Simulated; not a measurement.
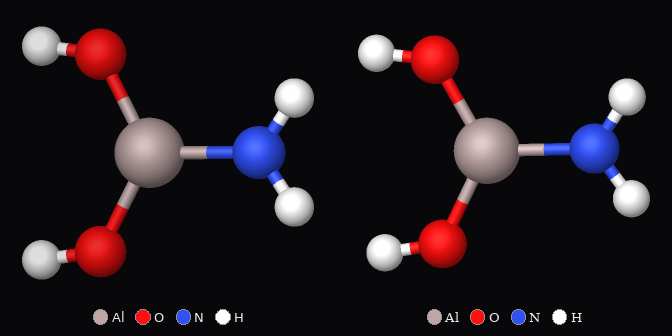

The same structure drawn twice, from different directions.

The geometry was computed by an optimisation with PBE0-D4/def2-TZVP.

Count the atoms of each element.

AlH4NO2, 8 atoms: 1 aluminium, 4 hydrogen, 1 nitrogen and 2 oxygen.

How many bonds of each kind are drawn?

2 Al–O, 2 N–H, 2 O–H, 1 Al–N. Sticks follow a distance rule.

The PBE0-D4/def2-TZVP relaxation behind this took 14 s (wall time) on one NVIDIA H100 GPU, with 4 threads of AMD EPYC 7R13. Shared host and GPU; development build.
